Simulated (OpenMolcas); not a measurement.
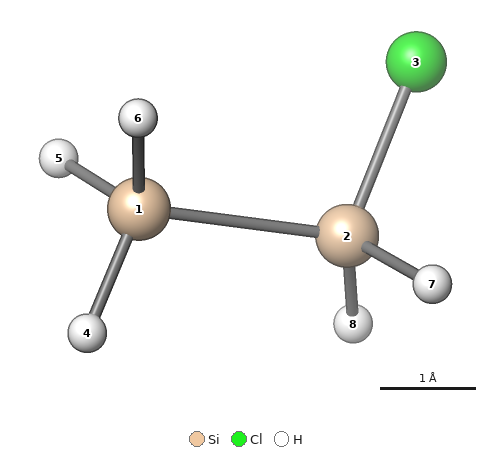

The structure (ball-and-stick view, seen at a tilt; atoms are numbered from 1 in the order of the input). Bond lengths as drawn: Cl–Si 2.06 Å, H–Si 1.48 to 1.49 Å and Si–Si 2.34 Å.

**Si2H5Cl: single-point calculation (part 1 of 2)**

- system: Si2H5Cl
- method: CASPT2/ANO-RCC-VDZP, DKH2 (OpenMolcas 26.06)

The geometry comes from this level: PBE0-D4/def2-TZVP.

**Output**
```
--- Start Module: gateway ---

                                              &GATEWAY

                       available to each process: 1.9 GB of memory, 1 thread

++    Symmetry information:
      ---------------------

                    Character Table for C1

                             E
                    a        1  x, y, xy, Rz, z, xz, Ry, yz, Rx, I
--

++    Basis set information:
      ----------------------

      Basis set label: SI.ANO-RCC...4S3P1D.

      Electronic valence basis set:
      ------------------
      Associated Effective Charge  14.000000 au
      Associated Actual Charge     14.000000 au
      Nuclear Model: Point charge

      Shell  nPrim  nBasis  Cartesian Spherical Contaminant
         s      17       4        X
         p      12       3        X
         d       5       1                 X

      Basis set label: CL.ANO-RCC...4S3P1D.

      Electronic valence basis set:
      ------------------
      Associated Effective Charge  17.000000 au
      Associated Actual Charge     17.000000 au
      Nuclear Model: Point charge

      Shell  nPrim  nBasis  Cartesian Spherical Contaminant
         s      17       4        X
         p      12       3        X
         d       5       1                 X

      Basis set label: H.ANO-RCC...2S1P.

      Electronic valence basis set:
      ------------------
      Associated Effective Charge   1.000000 au
      Associated Actual Charge      1.000000 au
      Nuclear Model: Point charge

      Shell  nPrim  nBasis  Cartesian Spherical Contaminant
         s       8       2        X
         p       4       1        X
--

++    Molecular structure info:
      -------------------------

                    ************************************************
                    **** Cartesian Coordinates / bohr, angstrom ****
                    ************************************************

     Center  Label                x              y              z                     x              y              z
        1      SI1             -1.335092       1.666360      -0.737560             -0.706500       0.881800      -0.390300
        2      SI2              1.083569      -1.774075       0.615862              0.573400      -0.938800       0.325900
        3      CL3              4.595058      -0.477912       1.715871              2.431600      -0.252900       0.908000
        4      H4              -3.879608       0.774977      -1.536347             -2.053000       0.410100      -0.813000
        5      H5              -0.064818       2.911501      -2.910178             -0.034300       1.540700      -1.540000
        6      H6              -1.614771       3.506765       1.364571             -0.854500       1.855700       0.722100
        7      H7              -0.078991      -3.066648       2.818338             -0.041800      -1.622800       1.491400
        8      H8               1.468695      -3.648872      -1.436003              0.777200      -1.930900      -0.759900

                    ***************************************
                    *    InterNuclear Distances / bohr    *
                    ***************************************

               1 SI1           2 SI2           3 CL3           4 H4            5 H5            6 H6
    1 SI1      0.000000
    2 SI2      4.417948        0.000000
    3 CL3      6.766380        3.901361        0.000000
    4 H4       2.811972        5.980200        9.163330        0.000000
    5 H5       2.807889        5.975481        7.389377        4.583096        0.000000
    6 H6       2.807893        5.977363        7.386680        4.583392        4.585867        0.000000
    7 H7       6.051740        2.805920        5.455613        6.940176        8.279756        6.905201
    8 H8       6.049855        2.805946        5.455589        6.941531        6.896619        8.279741

               7 H7            8 H8
    7 H7       0.000000
    8 H8       4.564398        0.000000

                    *******************************************
                    *    InterNuclear Distances / angstrom    *
                    *******************************************

               1 SI1           2 SI2           3 CL3           4 H4            5 H5            6 H6
    1 SI1      0.000000
    2 SI2      2.337877        0.000000
    3 CL3      3.580614        2.064511        0.000000
    4 H4       1.488032        3.164585        4.849025        0.000000
    5 H5       1.485871        3.162088        3.910290        2.425270        0.000000
    6 H6       1.485873        3.163084        3.908862        2.425426        2.426736        0.000000
    7 H7       3.202443        1.484829        2.886986        3.672583        4.381458        3.654075
    8 H8       3.201445        1.484843        2.886973        3.673300        3.649534        4.381450

               7 H7            8 H8
    7 H7       0.000000
    8 H8       2.415375        0.000000

                    **************************************
                    *    Valence Bond Angles / degree    *
                    **************************************
                          Atom centers                 Phi
                      4 H4       1 SI1      5 H5       109.28
                      4 H4       1 SI1      6 H6       109.29
                      5 H5       1 SI1      6 H6       109.49
                      7 H7       2 SI2      8 H8       108.85
--

            Nuclear Potential Energy            191.50826174 au

--- Stop Module: gateway /rc=_RC_ALL_IS_WELL_ ---

--- Start Module: seward ---

                                              &SEWARD

                       available to each process: 1.9 GB of memory, 1 thread

               SEWARD will generate:
                  Multipole Moment integrals up to order  2
                  Kinetic Energy integrals
                  Nuclear Attraction integrals (point charge)
                  One-Electron Hamiltonian integrals
                  Velocity integrals
                  Relativistic Douglas-Kroll-Hess integrals:
                    - Parametrization         : EXP
                    - DKH order of Hamiltonian: 2
                    - DKH order of Properties : 0
                         - multipole moment operators
                         - electric potential operators
                         - contact operators
                  Orbital angular momentum around (  1.5573  -0.2005   0.5719 )
                  Velocity quadrupole around (  1.5573  -0.2005   0.5719 )
                  Atomic mean-field integrals
                  RI decomposed two-electron repulsion integrals stored Cholesky style
                   - acCD auxiliary basis
                   - CD Threshold:   1.00E-04

                   Integrals are discarded if absolute value <: 1.00E-14
                   Integral cutoff threshold is set to       <: 1.00E-16

            Nuclear Potential Energy            191.50826174 au

      Basis set specifications :
      Symmetry species         a
      Basis functions           79

--- Stop Module: seward /rc=_RC_ALL_IS_WELL_ ---
--- Module seward spent 1 second ---

--- Start Module: rasscf ---

                                              &RASSCF

                       available to each process: 1.9 GB of memory, 1 thread

      Header of the ONEINT file:
      --------------------------

      OrdInt status: non-squared

      Cartesian coordinates in angstrom:
      -----------------------------------------------------
      No.  Label        X            Y            Z
      -----------------------------------------------------
       1   SI1       -0.70650000   0.88180000  -0.39030000
       2   SI2        0.57340000  -0.93880000   0.32590000
       3   CL3        2.43160000  -0.25290000   0.90800000
       4   H4        -2.05300000   0.41010000  -0.81300000
       5   H5        -0.03430000   1.54070000  -1.54000000
       6   H6        -0.85450000   1.85570000   0.72210000
       7   H7        -0.04180000  -1.62280000   1.49140000
       8   H8         0.77720000  -1.93090000  -0.75990000
      -----------------------------------------------------
      Nuclear repulsion energy =  191.50826174

++    Wave function specifications:
      -----------------------------

      Number of closed shell electrons          48
      Number of electrons in active shells       2
      Max number of holes in RAS1 space          0
      Max nr of electrons in RAS3 space          0
      Number of inactive orbitals               24
      Number of active orbitals                  2
      Number of secondary orbitals              53
      Spin quantum number                      0.0
      State symmetry                             1
--

++    Orbital specifications:
      -----------------------

      Symmetry species                           1
                                                 a
      Frozen orbitals                            0
      Inactive orbitals                         24
      Active orbitals                            2
      RAS1 orbitals                              0
      RAS2 orbitals                              2
      RAS3 orbitals                              0
      Secondary orbitals                        53
      Deleted orbitals                           0
      Number of basis functions                 79
--

++    CI expansion specifications:
      ----------------------------

      Number of CSFs                             3
      Number of spin combinations                3
      Number of determinants                     4
      Number of root(s) required                 1
      Root chosen for geometry opt.              1
      CI root used                               1

      highest root included in the CI            1
      max. size of the explicit Hamiltonian      3
--

++    Optimization specifications:
      ----------------------------

      RASSCF algorithm: LK RI/DF
      Maximum number of macro iterations       200
      Maximum number of SX iterations          100
      Threshold for RASSCF energy            1.000E-08
      Threshold for max MO rotation          1.000E-01
      Threshold for max BLB element          1.000E-04
      Level shift parameter                  5.000E-01
      Make Quasi-Newton update
--

      The MO-coefficients are taken from the file:
      step2.RasOrb
      Title: RASSCF average (pseudo-natural) orbitals

      Total molecular charge    0.00

      ************************************************************************************************************************
      *                                            Wave function control section                                             *
      ************************************************************************************************************************

                                         RASSCF iterations: Energy and convergence statistics
                                         ----------------------------------------------------

          iter iter root      energy       change     param      element    value   shift minimum  type update hh:mm:ss
 Nr of preliminary CI iterations:   1
      Total energies have been shifted. Add                -1000.00 au
        1   1    4    1   -42.99149848    0.00E+00   6.16E-06   17  26 1  1.27E-06   0.00   0.00    SX    NO    0:00:00
        2   1    3    1   -42.99149848    3.64E-12   2.79E-06   17  26 1  4.18E-07   0.00   0.00    SX    NO    0:00:00
        3   1    3    1   -42.99149848   -4.05E-11   1.37E-06   24  26 1 -2.39E-07   0.00   0.00    SX    NO    0:00:00
        4   1    2    1   -42.99149848    9.09E-13   7.09E-07   24  26 1 -1.44E-07   0.00   0.00    SX    NO    0:00:00
      Convergence after  4 iterations
        5   1    2    1   -42.99149848    6.82E-13   7.09E-07   24  26 1 -8.48E-08   0.00   0.00    SX    NO    0:00:00

      ************************************************************************************************************************
                                                      Wave function printout:
                       occupation of active orbitals, and spin coupling of open shells (u,d: Spin up or down)
      ************************************************************************************************************************

      Note: transformation to natural orbitals
      has been made, which may change the order of the CSFs.

      printout of CI-coefficients larger than  0.05 for root  1
      energy=   -1042.991498
      conf/sym  11     Coeff  Weight
             1  20   0.99524 0.99050
             3  02  -0.09746 0.00950

      Natural orbitals and occupation numbers for root  1
      sym 1:   1.981004   0.018996

      ************************************************************************************************************************
      *                                                    Final results                                                     *
      ************************************************************************************************************************

++    Final optimization conditions:
      ------------------------------

      Average CI energy                           -1042.99149848
      RASSCF energy for state  1                  -1042.99149848
      Super-CI energy                                -0.00000000
      RASSCF energy change                            0.00000000
      Max change in MO coefficients              -1.618E-06
      Max non-diagonal density matrix element     7.086E-07
      Maximum BLB matrix element                 -8.483E-08
      (orbital pair  24,  26 in symmetry   1)
      Norm of electronic gradient            2.098E-07
--

      Final state energy(ies):
      ------------------------

::    RASSCF root number  1 Total energy:  -1042.99149848

++    Molecular orbitals:
      -------------------

      Pseudonatural active orbitals and approximate occupation numbers

      MOLECULAR ORBITALS FOR SYMMETRY SPECIES 1: a
```

Run time: the OpenMolcas run behind this (8 atoms in its input) took 3.9 s on one thread of Intel Xeon 6975P-C (Granite Rapids). The command was `pymolcas step15.input > step15.log`. The host was shared with other jobs, which can slow a run.
